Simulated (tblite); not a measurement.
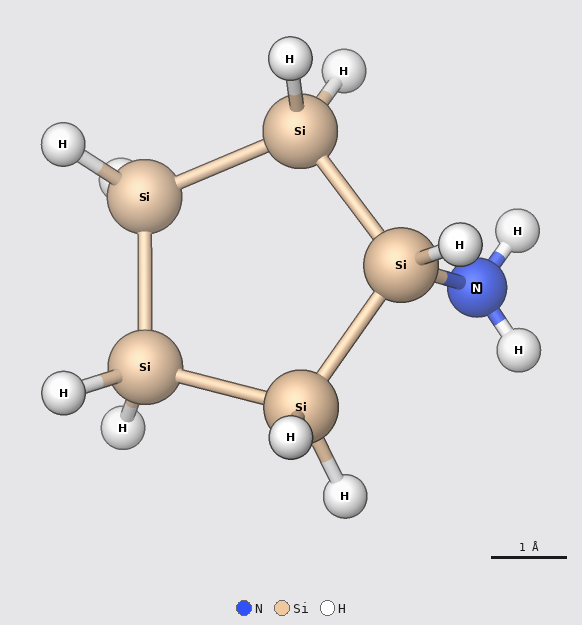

Figure 1. The input geometry (ball-and-stick view, seen at a tilt).

Molecular dynamics, with input and output: Si$_{5}$NH$_{11}$ (part 1 of 2)

- system: Si$_{5}$NH$_{11}$
- method: GFN2-xTB Langevin dynamics, gas phase (tblite 0.8.0)

### Input
```
{"job": {"kind": "md", "xc": "GFN2-xTB", "basis": "xTB", "temperature": 300, "steps": 2000, "every": 50}, "charge": 0, "multiplicity": 1}
N      2.581026     0.220754    -0.476445
Si     1.435246    -0.160444     0.767419
Si     0.183135    -1.934175    -0.087970
Si    -1.841315    -1.046201    -0.837605
Si    -1.922043     1.206955    -0.222096
Si     0.058433     1.719053     0.902359
H      3.179655    -0.509679    -0.827832
H      3.114055     1.072603    -0.402318
H      2.107601    -0.488105     2.046957
H      0.883748    -2.692521    -1.134367
H     -0.053039    -2.951772     0.947251
H     -1.996091    -1.206522    -2.289685
H     -2.991886    -1.786747    -0.301433
H     -2.124640     2.069614    -1.394000
H     -3.100197     1.495472     0.607120
H     -0.215164     2.063821     2.305747
H      0.694477     2.939923     0.386986
```

The first line tells a small driver script what to run in tblite; the rest is the geometry in Å.

Machine: 1 CPU thread, shared host.

Run as:
```bash
OMP_NUM_THREADS=1 python <driver script> task.json out
```

### What the program printed
```
t/fs     T/K      E/eV
    0.0   259.0   -465.85114
   25.0   280.6   -465.60943
   50.0   342.2   -465.36955
   75.0   264.9   -465.01604
  100.0   301.7   -465.20138
  125.0   318.2   -465.24815
  150.0   284.3   -465.18498
  175.0   338.7   -465.23525
  200.0   334.2   -465.37217
  225.0   192.7   -465.39979
  250.0   259.8   -465.33391
  275.0   294.4   -465.40399
  300.0   291.2   -465.25313
  325.0   279.7   -465.19636
  350.0   275.1   -465.21110
  375.0   265.7   -465.24139
  400.0   248.8   -465.12538
  425.0   294.2   -465.26813
  450.0   279.1   -465.29871
  475.0   278.0   -465.27953
  500.0   200.5   -465.12783
  525.0   224.7   -465.19602
  550.0   272.1   -465.26973
  575.0   333.5   -465.31598
  600.0   350.1   -465.34312
  625.0   400.5   -465.16587
  650.0   383.6   -465.08374
  675.0   305.1   -464.99933
  700.0   440.4   -465.37406
  725.0   345.3   -465.13418
  750.0   392.1   -465.31216
  775.0   274.7   -465.22786
  800.0   279.5   -465.35344
  825.0   242.1   -465.28046
  850.0   228.7   -465.38977
  875.0   275.4   -465.35165
  900.0   354.5   -465.43700
  925.0   254.3   -465.22602
  950.0   177.7   -465.22617
  975.0   236.5   -465.17716
 1000.0   302.4   -465.29818
```

### Trajectory as extended XYZ (Å, eV, eV/Å), 28 of the 41 frames kept, from step=0 to step=40
```
17
Properties=species:S:1:pos:R:3:forces:R:3 step=0 time_fs=0.0 energy=-465.85114 temperature=259.0
N     2.5810    0.2208   -0.4764   -0.0023  -0.0031  -0.0036
Si    1.4352   -0.1604    0.7674    0.0010  -0.0009   0.0024
Si    0.1831   -1.9342   -0.0880   -0.0018   0.0032   0.0000
Si   -1.8413   -1.0462   -0.8376   -0.0037  -0.0034   0.0000
Si   -1.9220    1.2070   -0.2221    0.0081  -0.0033  -0.0001
Si    0.0584    1.7191    0.9024    0.0029  -0.0006   0.0011
H     3.1797   -0.5097   -0.8278   -0.0043   0.0037  -0.0003
H     3.1141    1.0726   -0.4023   -0.0016  -0.0036  -0.0015
H     2.1076   -0.4881    2.0470    0.0011   0.0030   0.0000
H     0.8837   -2.6925   -1.1344    0.0007   0.0018   0.0029
H    -0.0530   -2.9518    0.9473    0.0006   0.0031   0.0028
H    -1.9961   -1.2065   -2.2897   -0.0006   0.0003  -0.0052
H    -2.9919   -1.7867   -0.3014    0.0031  -0.0028   0.0000
H    -2.1246    2.0696   -1.3940    0.0030   0.0049   0.0023
H    -3.1002    1.4955    0.6071   -0.0044   0.0004  -0.0003
H    -0.2152    2.0638    2.3057   -0.0031  -0.0041  -0.0022
H     0.6945    2.9399    0.3870    0.0012   0.0013   0.0015
17
Properties=species:S:1:pos:R:3:forces:R:3 step=1 time_fs=25.0 energy=-465.60943 temperature=280.6
N     2.5459    0.2021   -0.4760    0.3426   0.5354   0.6792
Si    1.4536   -0.1743    0.8118   -0.3284  -0.3189   0.4542
Si    0.1250   -1.8823   -0.0750    0.1565  -0.3786   0.7009
Si   -1.8595   -1.0436   -0.8667   -0.4018  -0.3005  -0.3093
Si   -1.9484    1.1553   -0.2838    0.1064   1.0545   0.5239
Si    0.0431    1.6733    0.9114   -0.3139  -0.3447  -0.2226
H     2.6976   -0.5243   -1.1353    0.4051  -0.3829  -0.4657
H     3.4269    0.5972   -0.1602   -0.2018  -0.0897  -0.4308
H     2.1524   -0.6524    2.0787   -0.2040   0.2564  -0.5327
H     0.8908   -2.7897   -0.9418   -0.1157  -0.0432  -0.0340
H    -0.2981   -2.7081    1.0966    0.1745   0.0179  -0.3092
H    -2.0311   -1.1370   -2.3117    0.0567  -0.0805  -0.2644
H    -3.0754   -1.7241   -0.3970    0.0770  -0.0903   0.0673
H    -2.1501    2.1023   -1.3968    0.0331  -0.1336   0.0010
H    -3.0900    1.5237    0.5939    0.1453  -0.1495  -0.1553
H    -0.3702    1.8259    2.3022    0.0285   0.2323   0.2032
H     0.6803    2.8963    0.4459    0.0398   0.2160   0.0942
17
Properties=species:S:1:pos:R:3:forces:R:3 step=3 time_fs=75.0 energy=-465.01604 temperature=264.9
N     2.4533    0.0550   -0.5120    2.1246   1.4909   0.0183
Si    1.3532   -0.1442    0.8091    0.2534   0.2373   0.7512
Si   -0.0332   -1.8390    0.0682   -0.6626   0.0685  -0.6923
Si   -2.0801   -1.0727   -1.0139    0.5877   0.8024   1.2954
Si   -2.0110    1.2572   -0.2824   -0.1309   0.0513  -0.0421
Si   -0.1376    1.6967    1.0906   -0.7169  -0.9241   0.6540
H     2.4472   -0.4356   -1.3761   -0.4117  -0.4805  -0.3134
H     3.3541    0.6464   -0.5614   -2.0693  -1.0342   0.6130
H     2.2378   -0.3991    2.0377   -0.4296   0.0617  -0.6154
H     0.7413   -2.6710   -0.8278    0.2789  -0.2363  -0.5432
H    -0.4717   -2.9099    0.9367   -0.1382  -0.1338   0.5806
H    -2.3312   -1.1429   -2.4312    0.0588  -0.1349  -0.5012
H    -3.2635   -1.7451   -0.4106    0.2405   0.1362  -0.1287
H    -1.9132    2.4864   -1.1141    0.0771  -0.3754  -0.4192
H    -3.3500    1.6277    0.2157    0.0263  -0.2332   0.2888
H    -0.6165    2.2485    2.4275    0.4301  -0.3783  -0.5923
H     0.6235    2.7353    0.5012    0.4817   1.0825  -0.3534
17
Properties=species:S:1:pos:R:3:forces:R:3 step=4 time_fs=100.0 energy=-465.20138 temperature=301.7
N     2.4420   -0.0517   -0.4196   -0.2353  -0.4121  -1.0965
Si    1.2455   -0.1234    0.8343   -0.8599  -0.6504  -0.7398
Si   -0.1620   -1.8936   -0.0107    0.2998  -0.0200   0.7751
Si   -2.0894   -0.9601   -0.9035    0.3033  -0.9992  -0.4170
Si   -2.0172    1.2009   -0.2593   -0.4045   1.0068   0.5358
Si   -0.1976    1.7154    1.0938    1.1987   0.6721  -0.2216
H     2.2419   -0.3402   -1.3830   -0.2322  -0.4520   0.7389
H     2.8048    0.8443   -0.6009    0.8320   1.2760   0.3288
H     2.0020   -0.6166    1.9645    0.3023   0.0351   0.3607
H     0.4132   -2.7442   -1.0793   -0.0362  -0.0264   0.3623
H    -0.4016   -2.6764    1.2644   -0.0314   0.0575  -0.7412
H    -1.9595   -1.0913   -2.3770    0.0483   0.1749   0.0853
H    -3.3941   -1.5741   -0.7754   -0.3450  -0.2103   0.2662
H    -2.0244    1.8359   -1.5845   -0.0884   0.4882   0.1884
H    -3.1360    1.6544    0.6329    0.0987  -0.0799  -0.5845
H    -0.5077    1.7206    2.5216   -0.1957   0.0983   0.1327
H     0.5717    3.0792    0.9310   -0.6545  -0.9586   0.0266
17
Properties=species:S:1:pos:R:3:forces:R:3 step=6 time_fs=150.0 energy=-465.18498 temperature=284.3
N     2.3579    0.1056   -0.3725    0.9789   1.3311   1.5126
Si    1.1945   -0.3112    0.8244   -1.3122   0.0152  -0.1907
Si   -0.1640   -2.1241    0.1478   -0.7907   1.3260   0.8878
Si   -2.0474   -0.9001   -0.8369    0.3758  -0.2508   0.3303
Si   -2.0953    1.4357   -0.2926   -0.3938  -1.1168   0.6995
Si   -0.2698    1.6417    1.0843    1.8868   0.1875  -0.6107
H     2.6106   -0.3238   -1.2080   -0.0197  -0.9690  -1.2643
H     3.2212    0.5128    0.0137   -0.6704  -0.1400  -0.3112
H     1.9230   -0.6939    2.0170    0.3062   0.0074   0.4366
H     0.6393   -2.9857   -0.6401    0.3713  -0.7680  -0.7167
H    -0.4834   -2.9631    1.3819    0.0120   0.4127  -0.7124
H    -2.2235   -1.0752   -2.2896    0.1844  -0.0170   0.0004
H    -3.2369   -1.5980   -0.3605   -0.2396  -0.0556   0.1396
H    -2.0768    2.0791   -1.5640    0.0367   0.5978  -0.6817
H    -3.3978    1.8253    0.3382    0.3678  -0.0731  -0.2123
H    -0.6262    1.7101    2.4879   -0.1144   0.2244   0.3126
H     0.7201    2.8300    0.7549   -0.9793  -0.7119   0.3806
17
Properties=species:S:1:pos:R:3:forces:R:3 step=7 time_fs=175.0 energy=-465.23525 temperature=338.7
N     2.2975    0.1981   -0.3582   -0.5889  -1.2416  -1.1501
Si    1.1334   -0.2897    0.8367    0.6047   0.0788   1.2608
Si   -0.2247   -2.0301    0.1882   -0.4072  -0.3217  -0.6805
Si   -1.9603   -0.8606   -0.8642   -0.7256  -0.3382   0.0353
Si   -2.0939    1.4052   -0.2913    0.4388   0.6196  -0.9751
Si   -0.1991    1.6030    1.0814   -0.4914   0.0165   0.0837
H     2.3739   -0.4869   -1.1324    0.0545   0.7858   0.5968
H     3.2192    0.4002   -0.0554    0.6333   0.2639   0.2371
H     1.9128   -0.6165    2.1263   -0.3680   0.1177  -0.6036
H     0.1937   -2.9260   -0.9645    0.1060   0.1817   0.7597
H    -0.7545   -2.8577    1.3060    0.3016   0.1239  -0.3317
H    -1.9944   -1.4329   -2.2365   -0.0515   0.3948   0.1271
H    -3.2537   -1.3466   -0.3299    0.0468  -0.1061  -0.0763
H    -2.0394    2.3381   -1.5411    0.1112  -0.6866   0.7622
H    -3.2950    1.9984    0.2982   -0.1605  -0.2363   0.1328
H    -0.5139    2.0788    2.4325   -0.1285  -0.3474   0.2777
H     0.3756    2.8433    0.6701    0.6248   0.6951  -0.4559
17
Properties=species:S:1:pos:R:3:forces:R:3 step=9 time_fs=225.0 energy=-465.39979 temperature=192.7
N     2.1648    0.1552   -0.4321   -0.9930  -0.0209   0.9958
Si    1.1101   -0.1684    0.9065    0.7004   0.2302   0.1591
Si   -0.2232   -1.8710    0.1040   -1.3980   0.2947   0.4400
Si   -2.1344   -0.8076   -0.9512    0.4476   0.1001   1.1457
Si   -1.9544    1.4040   -0.1548   -0.5350   0.1248   0.1902
Si   -0.0895    1.8451    1.2010   -0.0234  -0.3317  -0.8084
H     2.4828   -0.5259   -1.0756    0.3970  -0.0905  -0.3867
H     2.4797    1.0875   -0.5331    0.5788   0.3114  -0.4726
H     1.9408   -0.5484    2.1186   -0.2185   0.0941  -0.3308
H     0.2800   -2.8031   -0.8931    0.2038  -0.3407   0.1170
H    -0.7668   -2.5099    1.3768    0.3022  -0.0446  -0.7318
H    -1.8842   -0.7041   -2.3604    0.0751  -0.0508  -0.7372
H    -3.4964   -1.3768   -0.8831    0.2281  -0.0072   0.0638
H    -2.1239    2.2180   -1.3549    0.1657   0.2330  -0.1564
H    -3.1184    1.9205    0.6196    0.1167  -0.2533  -0.1209
H    -0.6340    1.8651    2.5440    0.0281   0.2028   0.3976
H     0.5256    3.1741    0.8918   -0.0757  -0.4514   0.2356
17
Properties=species:S:1:pos:R:3:forces:R:3 step=10 time_fs=250.0 energy=-465.33391 temperature=259.8
N     2.1107    0.1526   -0.5356   -0.5594  -1.0176   1.0149
Si    1.1813   -0.1100    0.9584   -0.2606  -0.1551  -1.1137
Si   -0.3277   -1.7355    0.0875    1.8729  -0.8420   0.0189
Si   -2.0401   -0.7775   -0.9941   -0.4237   0.8585  -0.2275
Si   -2.0441    1.4249   -0.0438    0.6211   0.2152  -0.3347
Si   -0.0395    1.8275    1.2766   -0.5582  -0.1796   0.2485
H     2.7296   -0.6332   -0.7035   -0.0412   0.2334  -0.2402
H     2.6221    0.9950   -0.6563    0.3591   0.5812  -0.0044
H     1.9902   -0.4640    2.1196    0.2457  -0.1247   0.1674
H     0.3779   -2.8529   -0.6602   -0.1252   0.6285   0.0113
H    -0.7786   -2.6432    1.1014   -0.4088  -0.2457   0.8314
H    -1.7800   -0.8178   -2.4357   -0.0585   0.1320  -0.0929
H    -3.2191   -1.6341   -0.8630   -0.2452   0.1174   0.0409
H    -1.7575    2.4813   -1.0886   -0.3849  -0.4391   0.2578
H    -3.3910    1.6987    0.4703    0.0467   0.1321   0.0929
H    -0.0190    2.3440    2.6870   -0.2603  -0.3103  -0.3608
H     0.6432    2.9386    0.6501    0.1804   0.4160  -0.3100
17
Properties=species:S:1:pos:R:3:forces:R:3 step=12 time_fs=300.0 energy=-465.25313 temperature=291.2
N     2.1428    0.2167   -0.5798   -0.7713  -0.0141   1.3705
Si    1.2693   -0.0600    0.9407   -0.1606   0.2646  -1.2517
Si   -0.2162   -1.7860    0.1904   -0.3540   0.9630  -0.3673
Si   -2.0484   -0.5536   -1.0229    0.5043  -0.5904   0.6362
Si   -2.1484    1.4638    0.0739   -0.3327   0.9360   0.1241
Si   -0.1634    1.8084    1.2685   -0.5074  -1.2583   0.7757
H     2.0745   -0.3236   -1.4068   -0.1267  -0.5244  -0.3202
H     2.9688    0.7575   -0.6009    0.6372   0.5009   0.0633
H     2.1576   -0.0886    2.1405    0.0350  -0.2597  -0.3906
H     0.2950   -2.9598   -0.5694   -0.1178   0.2010   0.3210
H    -0.8347   -2.1534    1.4670   -0.0943  -0.4057   0.0095
H    -1.6259   -0.2045   -2.3691    0.0531  -0.1632  -0.4077
H    -3.3721   -1.2228   -1.1527    0.3722   0.0607  -0.0298
H    -2.5931    2.6804   -0.7410    0.2934  -0.6520   0.3311
H    -3.2560    1.3998    1.0552    0.0925   0.0243  -0.0794
H    -0.5442    1.6686    2.7399    0.0475  -0.0340  -0.5509
H     0.3266    3.1384    1.3646    0.4294   0.9513  -0.2338
17
Properties=species:S:1:pos:R:3:forces:R:3 step=13 time_fs=325.0 energy=-465.19636 temperature=279.7
N     2.1894    0.3500   -0.5503   -0.2939   0.1755   0.0080
Si    1.2475    0.0118    0.8714   -0.2701  -0.3801  -0.5031
Si   -0.2451   -1.7605    0.1733   -0.0890   0.7094   1.0034
Si   -1.9505   -0.5895   -0.9548    0.6736   0.2171  -0.6691
Si   -2.2285    1.5211    0.1769    0.3770  -0.8112  -0.0114
Si   -0.2027    1.7824    1.3586    0.3014   0.5556  -0.2593
H     1.9321   -0.1243   -1.3878   -0.0197  -0.0876  -0.4201
H     3.1799    0.4689   -0.5233    0.2512   0.0563   0.0866
H     2.3374   -0.2787    1.8021   -0.0499   0.0057   0.3896
H     0.4995   -2.9431   -0.1724    0.4015  -0.3944  -0.7626
H    -0.7547   -2.4248    1.4052   -0.2406   0.3735   0.0220
H    -1.3834   -0.4026   -2.3949   -0.3724  -0.0043   0.8459
H    -3.0826   -1.4800   -1.2304   -0.1382   0.0660   0.0479
H    -2.7923    2.5897   -0.6268   -0.0893   0.2009  -0.1953
H    -3.2414    1.2449    1.2193   -0.0282   0.1090  -0.1441
H    -0.7733    1.2751    2.5691   -0.2624  -0.3226   1.0517
H     0.2357    3.1402    1.8686   -0.1511  -0.4688  -0.4901
17
Properties=species:S:1:pos:R:3:forces:R:3 step=15 time_fs=375.0 energy=-465.24139 temperature=265.7
N     2.2949    0.5986   -0.5055   -0.2275  -0.0519   0.8519
Si    1.1945    0.1348    0.7676    0.1545  -0.2450   0.1178
Si   -0.2636   -1.7262    0.4840    0.1481   0.6595  -0.9165
Si   -1.8636   -0.5644   -0.9248    0.7862  -0.0203  -0.0898
Si   -2.2417    1.3823    0.3161    0.4454   0.5576  -0.4040
Si   -0.2995    1.7655    1.5754    0.4020   0.5561  -1.1609
H     2.1338    0.5374   -1.4836   -0.1859  -0.0449  -0.3882
H     3.2744    0.6597   -0.2876   -0.0469  -0.0116  -0.1380
H     2.1845   -0.1021    1.8242    0.1297  -0.0772   0.1334
H     0.1545   -2.8994   -0.2952    0.1163  -0.0749   0.1453
H    -0.5480   -2.2286    1.8360   -0.1998  -0.0015  -0.0997
H    -1.2137   -0.3227   -2.3210   -0.4167  -0.1349   0.9707
H    -3.0421   -1.3485   -1.2420   -0.2956  -0.1245  -0.1200
H    -2.2563    2.6734   -0.4314   -0.1939  -0.3305  -0.0880
H    -3.5809    1.3520    0.8798   -0.1933  -0.0321   0.2519
H    -0.4535    1.7445    2.9924   -0.1260  -0.1293   0.8829
H     0.2340    3.1673    1.3703   -0.2966  -0.4947   0.0512
17
Properties=species:S:1:pos:R:3:forces:R:3 step=16 time_fs=400.0 energy=-465.12538 temperature=248.8
N     2.2117    0.6192   -0.4604    0.1733   0.2381  -0.6357
Si    1.1929    0.1915    0.8555   -0.5128  -0.5765   0.7770
Si   -0.3042   -1.7516    0.4812   -0.3949   0.5038   0.3897
Si   -1.9580   -0.5710   -0.8242   -0.1477  -1.4358   0.4743
Si   -2.2265    1.3792    0.2865   -0.1865   0.9339   0.7840
Si   -0.2904    1.8604    1.6233   -0.6691  -0.5512  -0.0550
H     1.7311    1.0595   -1.2207   -0.1296   0.0415  -0.3999
H     3.1606    0.9730   -0.4739   -0.2730  -0.2451   0.4559
H     2.1980   -0.1530    1.8486    0.2668  -0.0621   0.2660
H     0.3146   -3.1115    0.4967   -0.0682   0.3732  -0.4413
H    -1.1638   -1.9924    1.7176    0.4093   0.2706  -0.2483
H    -1.2781   -0.1774   -2.0162    0.3756   0.0891  -0.9961
H    -3.2551   -1.1754   -1.2693    0.4944   0.0623   0.1044
H    -2.6276    2.3904   -0.7200    0.1938   0.0642   0.1279
H    -3.4535    1.3757    1.1046    0.0782  -0.0502   0.0356
H    -0.5937    1.7612    3.1021    0.1495   0.0099  -0.6584
H    -0.0344    3.2760    1.4228    0.2409   0.3343   0.0200
17
Properties=species:S:1:pos:R:3:forces:R:3 step=18 time_fs=450.0 energy=-465.29871 temperature=279.1
N     1.9135    0.6801   -0.3358    0.1166   0.1285  -1.0632
Si    1.0845    0.2380    1.1143    0.5696  -0.0586  -0.0103
Si   -0.2614   -1.5335    0.5531   -0.8389   0.2874   0.4808
Si   -2.0017   -0.6702   -0.7461   -0.3184   0.2119   1.0061
Si   -2.4035    1.4860    0.2143    0.2952  -0.7271   0.0077
Si   -0.3949    1.9113    1.4903   -1.3722   1.1235   0.6960
H     1.3504    0.8112   -1.1744    0.2100  -0.1585   0.3589
H     2.7693    1.2030   -0.4751   -0.2331  -0.2149   0.4679
H     2.1639    0.0148    2.0683    0.1571   0.0321   0.1063
H     0.4162   -2.4186   -0.2917    0.9021  -1.0949  -0.8974
H    -0.7020   -2.4291    1.6458    0.0497   0.2652  -0.0419
H    -1.7544   -0.8843   -2.1450    0.1194   0.0581  -0.6086
H    -3.1504   -1.5623   -0.4873   -0.0238   0.1436  -0.1244
H    -2.7639    2.6045   -0.6635   -0.0453  -0.0359  -0.0353
H    -3.6713    1.0809    0.8891    0.2846   0.4562   0.0671
H    -0.8242    1.9165    2.9283    0.1058  -0.0352  -0.3290
H    -0.0315    3.3551    1.3358    0.0215  -0.3814  -0.0809
17
Properties=species:S:1:pos:R:3:forces:R:3 step=19 time_fs=475.0 energy=-465.27953 temperature=278.0
N     1.8354    0.5617   -0.3644    0.1204  -0.2731   1.0888
Si    1.1089    0.3162    1.2212   -0.6652   0.2114  -1.3409
Si   -0.1597   -1.5498    0.5664    0.9922  -0.2389  -1.2453
Si   -2.0332   -0.6804   -0.6040   -0.2403  -0.8221   0.0426
Si   -2.4655    1.4227    0.1608    0.2392   0.2866   0.9013
Si   -0.5948    1.9370    1.4910    0.4314   0.2297   0.6320
H     1.3037    0.5095   -1.2051   -0.0752   0.1173  -0.2605
H     2.6552    1.1295   -0.4481    0.0037   0.1764  -0.2226
H     2.2887    0.3227    2.0542    0.2696  -0.0650   0.2955
H     0.7569   -2.4608   -0.3200   -0.7503   0.6136   0.5189
H    -0.4736   -2.4653    1.6229   -0.3462  -0.4107   0.5482
H    -1.8807   -0.4299   -2.0613    0.0239  -0.3896   0.1669
H    -3.2466   -1.5443   -0.3893    0.4363   0.2348  -0.2704
H    -2.7331    2.3103   -0.9632   -0.0461   0.2601  -0.0523
H    -3.5508    1.6298    1.1216   -0.3089  -0.0696  -0.1638
H    -0.6572    2.0719    3.0184   -0.2778   0.0632  -0.8266
H    -0.2465    3.2849    1.0152    0.1934   0.0759   0.1882
```

The tblite run behind this (17 atoms in its input) took 40 s (wall time) on one thread of AMD EPYC, with a peak memory of 0.18 GiB. The machine was shared with other jobs.
